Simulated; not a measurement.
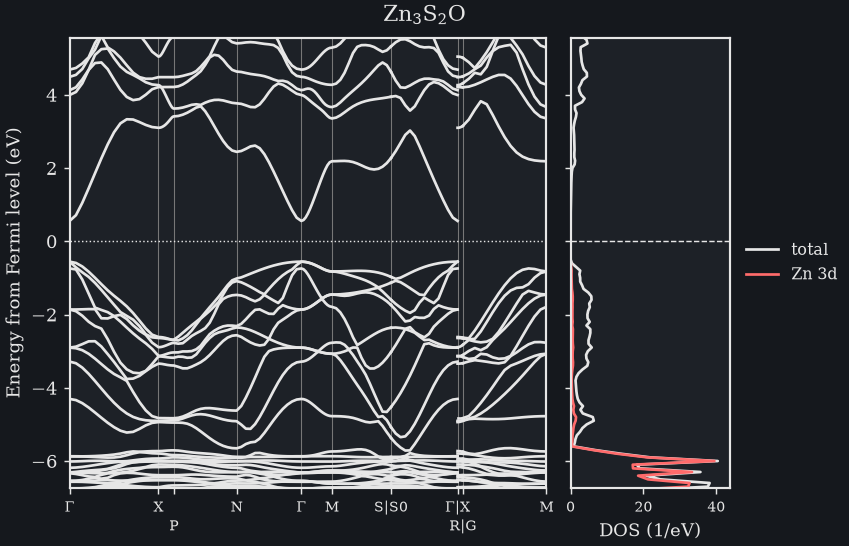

Band structure and density of states. Energies are counted from the Fermi level. The partial curves are projected on Löwdin-orthogonalised atomic shells; they sum to less than the total at higher energies, where shells without a projector contribute.

System: Zn₃S₂O, space group I-4m2, 6 atoms in the cell.

```cif
data_structure
_symmetry_space_group_name_H-M 'I-4m2'
_symmetry_Int_Tables_number 119
_cell_length_a 3.6874
_cell_length_b 3.6874
_cell_length_c 15.1596
_cell_angle_alpha 90.000
_cell_angle_beta 90.000
_cell_angle_gamma 90.000
_cell_volume 206.13
loop_
_atom_site_label
_atom_site_type_symbol
_atom_site_symmetry_multiplicity
_atom_site_Wyckoff_symbol
_atom_site_fract_x
_atom_site_fract_y
_atom_site_fract_z
_atom_site_occupancy
Zn1 Zn 4 f 0.00000 0.50000 0.06331 1
Zn2 Zn 2 d 0.50000 0.00000 0.25000 1
S1 S 4 e 0.50000 0.50000 0.34350 1
O1 O 2 b 0.50000 0.50000 0.00000 1
```

DFT PBE, scalar-relativistic, plane waves, PAW, no spin polarisation, 10×10×10 k mesh, 420 eV cutoff, Gaussian smearing of 0.02 eV.

Q: Metal, semiconductor or insulator, and what is the gap?

A: The bands leave a gap. The gap along this path is 1.11 eV and direct: both edges lie at Γ.

Q: What are the direct gaps at N, M and Γ?

A: The direct gaps are 3.46 eV at N, 3.01 eV at M and 1.11 eV at Γ.

Q: How much do the top valence band and the lowest conduction band disperse along the path?

A: The top valence band spans 2.1 eV and the lowest conduction band 3.3 eV.

The structure is an invented one, so it need not be a known or stable phase.

Timing: the PBE single point behind this (6 atoms in its input) took 8.2 min (wall time) on one thread of Intel Xeon at 2.5 GHz (Skylake/Cascade Lake), with a peak memory of 0.94 GiB. Launch command: `dft run input.yaml --threads 1 --pin off --max-ram 2560MiB --backend cpu --events-out ev --progress --plain --runs-dir out`. The host was shared with other jobs. The program was a development build.
